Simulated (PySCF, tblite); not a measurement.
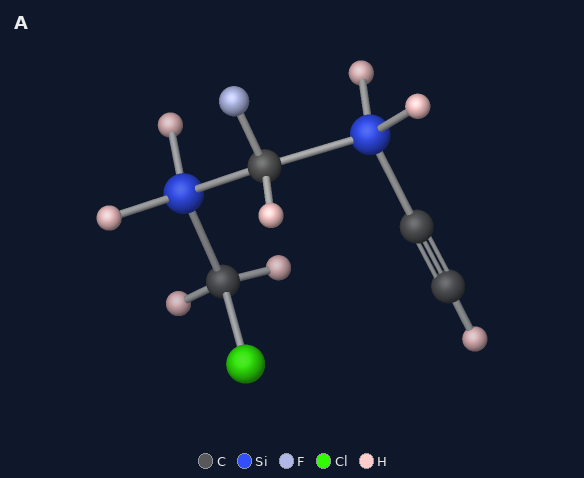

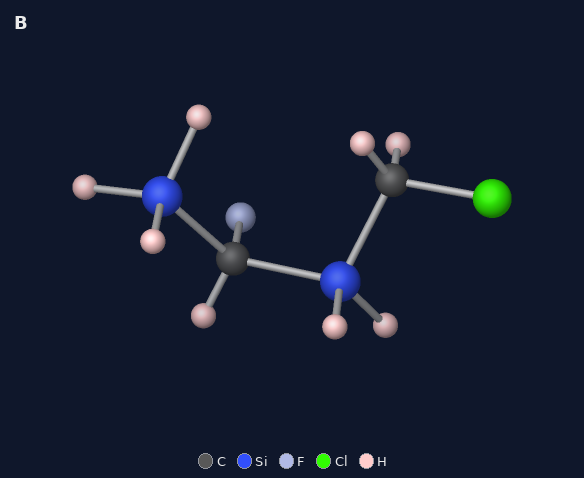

Two related species, optimised with GFN2-xTB; properties computed with PySCF 2.14.0. Both: charge 0, singlet.

Question. Identify both.

Answer. A is C4H8ClFSi2 (C#C[SiH2][C@@H](F)[SiH2]CCl), B is C2H8ClFSi2 (F[C@H]([SiH3])[SiH2]CCl).

Compare them. With PBE0/pcSseg-1: dipole moment (D), HOMO–LUMO gap (eV), HOMO energy (Kohn–Sham orbital) (eV), shielding of F (ppm), Hirshfeld charge of F (e), IAO charge of F (e). With GFN2-xTB: mean F–C length (Å).

```tsv
quantity	A	B
dipole moment (D)	2.00	2.24
HOMO–LUMO gap (eV)	7.72	8.04
HOMO energy (Kohn–Sham orbital) (eV)	−8.07	−8.02
shielding of F (ppm)	485.9	472.4
Hirshfeld charge of F (e)	−0.13	−0.12
IAO charge of F (e)	−0.33	−0.33
mean F–C length (Å)	1.405	1.404
```

Each is one conformer, and GFN2-xTB frequency runs at these geometries show minima.

The geometry is semi-empirical. Around Si such bond lengths and angles can be off by a tenth of an ångström or more and by several degrees, and values that hang on the shape move with them.

Wall-clock times with 14 to 16 atoms in the input: PBE0/pcSseg-1 NMR shielding in PySCF (2 runs), 38 to 64 s each. They ran on one thread of Arm Neoverse N1. The times give a sense of scale. The hosts were shared with other jobs.
